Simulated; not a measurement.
**C2H3O (vinyloxy radical): U-revPBE/aug-cc-pVDZ**

What is the vertical electron affinity of C2H3O (vinyloxy radical) at U-revPBE/aug-cc-pVDZ? 

The calculation is run with an electronic-structure code.

33 further runs of the same task are left out: 33 set aside as unsound or not needed. Runs told in other sessions of the task aren't counted.

## 1. The molecule

The species is C2H3O (6 atoms), meant as a doublet with charge 0. SMILES: `C=C[O]`. The shape is that of a PBE0-D4/def2-TZVP optimisation.

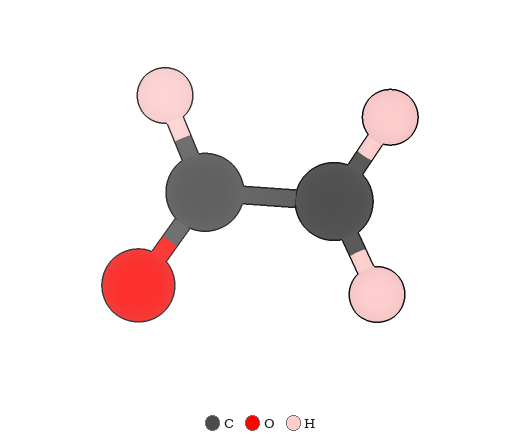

The structure, seen from a chosen angle (carbon dark grey, oxygen red, hydrogen pink).

## 2. A single-point energy at U-revPBE/aug-cc-pVDZ

input.yaml reads:

```yaml
crystal:
  periodic: [false, false, false]
  atoms:
    - {symbol: C, position_ang: [-0.535600, 0.055800, -0.481000]}
    - {symbol: C, position_ang: [0.531200, -0.055700, 0.450000]}
    - {symbol: O, position_ang: [0.984900, -1.132800, 0.821000]}
    - {symbol: H, position_ang: [-0.977900, -0.844800, -0.889800]}
    - {symbol: H, position_ang: [-0.912600, 1.024000, -0.787600]}
    - {symbol: H, position_ang: [0.952100, 0.889600, 0.841100]}
basis:
  gaussian:
    orbitals: aug-cc-pVDZ
magnetization:
  spin_polarized: true
  initial_magnetization: 1
hamiltonian:
  xc: {name: revPBE}
accuracy: high
output:
  orbitals: {seedname: orbitals}
```

The run is started by

```bash
$ dft run input.yaml --threads 1 --pin off --max-ram 2610MiB --events-out events.jsonl --progress --plain --runs-dir runs
```

What it wrote:

```text
Warning: RAYON_NUM_THREADS=1 ignored (pool sized by the plan → 1); use --threads N
Functional definition: revPBE
  name "revPBE"
  parameter kappa = 1.245
  parameter beta = 0.06672455060314922
  exchange = pbe_x(kappa = kappa, mu = beta*pi^2/3)
  correlation = pbe_c(beta = beta)
1866 factors; integrals over basis functions are off by at most 2.9e-9 eV
mean field evaluation 1: about -4161.6849 eV, gradient 3.4e1 eV
mean field evaluation 2: about -4149.2577 eV, gradient 6.2e1 eV
mean field evaluation 4: about -4167.4163 eV, gradient 4.8e0 eV
mean field evaluation 8: about -4167.5085 eV, gradient 1.7e-1 eV
mean field evaluation 16: about -4167.5087 eV, gradient 2.4e-5 eV
mean field -4167.50871287 eV, -153.1531203591 hartree, gradient 4.0e-8 eV, S^2 0.758445; 1 other end points of the search recorded, 0 dependent functions left out
reference -4167.50872099 eV, -153.1531206576 hartree; 12, 11 occupied and 84, 85 virtual orbitals, 1866 factors
Total energy: -4167.50872099 eV, -153.1531206576 hartree
```

Run time: 8.1 s. Hardware: 1 thread of Arm Neoverse V2, shared host; peak memory 0.27 GiB.

## 3. The singlet anion

run.yaml reads:

```yaml
basis:
  gaussian:
    orbitals: aug-cc-pVDZ
crystal:
  periodic: [false, false, false]
  atoms:
    - {symbol: C, position_ang: [-0.535600, 0.055800, -0.481000]}
    - {symbol: C, position_ang: [0.531200, -0.055700, 0.450000]}
    - {symbol: O, position_ang: [0.984900, -1.132800, 0.821000]}
    - {symbol: H, position_ang: [-0.977900, -0.844800, -0.889800]}
    - {symbol: H, position_ang: [-0.912600, 1.024000, -0.787600]}
    - {symbol: H, position_ang: [0.952100, 0.889600, 0.841100]}
total_charge: -1
output:
  orbitals: {seedname: orbitals}
accuracy: high
magnetization:
  spin_polarized: false
  initial_magnetization: 0
hamiltonian:
  xc: {name: revPBE}
```

The run is started by

```bash
$ dft run run.yaml --threads 1 --pin off --max-ram 2610MiB --events-out events.jsonl --progress --plain --runs-dir runs
```

What it wrote:

```text
Warning: RAYON_NUM_THREADS=1 ignored (pool sized by the plan → 1); use --threads N
[... 6 set-up lines as earlier in the session ...]
1866 factors; integrals over basis functions are off by at most 2.9e-9 eV
mean field evaluation 1: about -4163.4936 eV, gradient 4.5e1 eV
mean field evaluation 2: about -4126.7621 eV, gradient 9.5e1 eV
mean field evaluation 4: about -4167.9592 eV, gradient 2.2e1 eV
mean field evaluation 8: about -4169.1249 eV, gradient 5.7e-1 eV
mean field evaluation 16: about -4169.1205 eV, gradient 1.7e-5 eV
mean field -4169.12053963 eV, -153.2123539001 hartree, gradient 1.9e-8 eV, S^2 0.000000; 0 other end points of the search recorded, 0 dependent functions left out
reference -4169.12054411 eV, -153.2123540646 hartree; 12, 12 occupied and 84, 84 virtual orbitals, 1866 factors
Total energy: -4169.12054411 eV, -153.2123540646 hartree
```

Run time: 4.8 s. Hardware: 1 thread of Arm Neoverse V2, shared host; peak memory 0.22 GiB.

## 4. Summary of results

Level: U-revPBE/aug-cc-pVDZ.

| quantity | value |
| --- | --- |
| doublet C2H3O: total energy | -153.15312 Eh |
| doublet C2H3O: HOMO energy (highest over α and β) | -5.90 eV |
| doublet C2H3O: LUMO energy (lowest over α and β) | -4.80 eV |
| doublet C2H3O: ⟨S²⟩ | 0.758 |
| singlet anion: total energy | -153.21235 Eh |
| singlet anion: HOMO energy | 1.46 eV |
| singlet anion: LUMO energy | 3.07 eV |
| singlet anion: HOMO–LUMO gap (to an unbound level, set by the basis) | 1.60 eV |
| vertical electron affinity (to the singlet anion) | 1.612 eV |

At fixed nuclei the extra electron is bound by 1.61 eV (156 kJ/mol). The HOMO (singlet anion) lies at positive energy, 1.46 eV, from the functional's self-interaction, a short basis or an electron that isn't bound; only total energies against the neutral tell.
